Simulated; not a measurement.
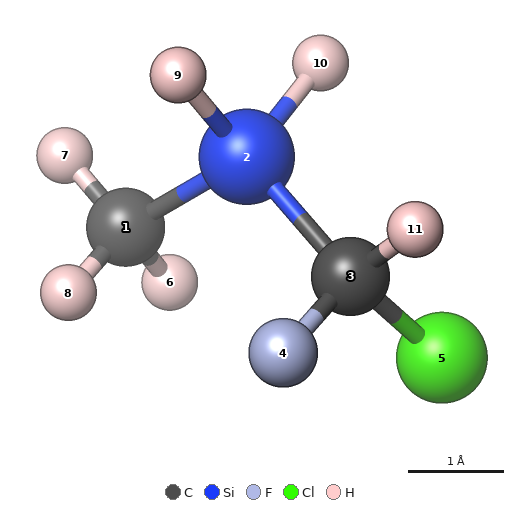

C2H6ClFSi (coarse preliminary run), before the relaxation. A ball-and-stick model, seen from a free direction.

The start comes from a force field.

Computed with RKS PBE-D4/def2-SVP.

Input file:
```yaml
crystal:
  periodic: [false, false, false]
  atoms:
    - {symbol: C, position_ang: [-0.995200, 0.485800, 1.047400]}
    - {symbol: Si, position_ang: [0.628300, 0.141000, 0.345700]}
    - {symbol: C, position_ang: [0.528700, -0.731400, -1.284400]}
    - {symbol: F, position_ang: [-0.114100, -1.852600, -1.150400]}
    - {symbol: Cl, position_ang: [-0.178700, 0.301900, -2.519600]}
    - {symbol: H, position_ang: [-1.602200, 1.213400, 0.370400]}
    - {symbol: H, position_ang: [-0.935200, 1.024100, 2.013800]}
    - {symbol: H, position_ang: [-1.595300, -0.363900, 1.162300]}
    - {symbol: H, position_ang: [1.375100, -0.660100, 1.388500]}
    - {symbol: H, position_ang: [1.413100, 1.410500, 0.256500]}
    - {symbol: H, position_ang: [1.540900, -1.025800, -1.609600]}
basis:
  gaussian: {orbitals: def2-SVP}
hamiltonian: {xc: pbe, dispersion: d4}
relax: {f_tol: 0.03, max_steps: 200}
```

Command:
```bash
dft run in.yaml --threads 4 --pin off --events-out ev --progress --plain --max-ram 10444MiB
```

What does the optimiser find from here?

Answer. The energy falls by 12.1 kcal/mol in 4 geometry steps. Largest force component: 3.3 eV/Å at the start, 0.024 eV/Å at the end. The atom that moves furthest after the best rigid fit is Cl5 (0.13 Å). Largest moves by element: Cl 0.13 Å, H 0.12 Å, Si 0.12 Å, F 0.09 Å, C 0.08 Å. Near-neighbour distances that change, for instance: C3–F4 1.299 → 1.379 Å, C1–Si2 1.802 → 1.880 Å, Si2–C3 1.852 → 1.928 Å, C1–H8 1.047 → 1.109 Å. Bond angles that change, for instance: H9–Si2–H10 103.4° → 109.2°, Si2–C3–H11 109.6° → 115.4°, C3–Si2–H9 112.6° → 106.9°. The run took 5.5 s on 4 threads of Arm Neoverse V2, on a shared host.

Final geometry:

```xyz
11

C    -1.0501    0.5440    1.0305
Si    0.6972    0.1802    0.4395
C     0.5778   -0.7423   -1.2498
F    -0.1351   -1.9108   -1.0841
Cl   -0.2801    0.3331   -2.4387
H    -1.5676    1.2002    0.3030
H    -1.0449    1.0416    2.0205
H    -1.6227   -0.4016    1.1142
H     1.4248   -0.7354    1.3880
H     1.5159    1.4227    0.2256
H     1.5501   -0.9887   -1.7281
```

The end point in the same view:

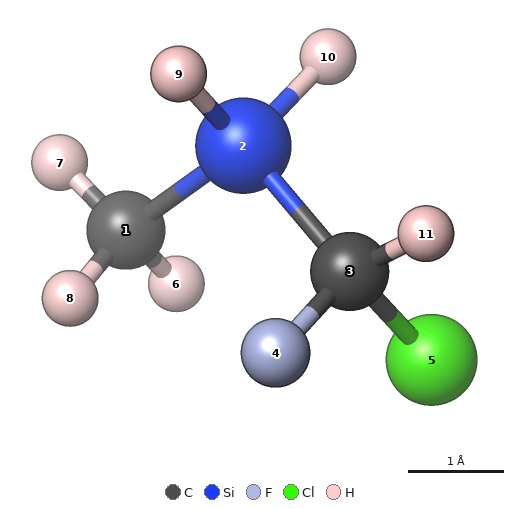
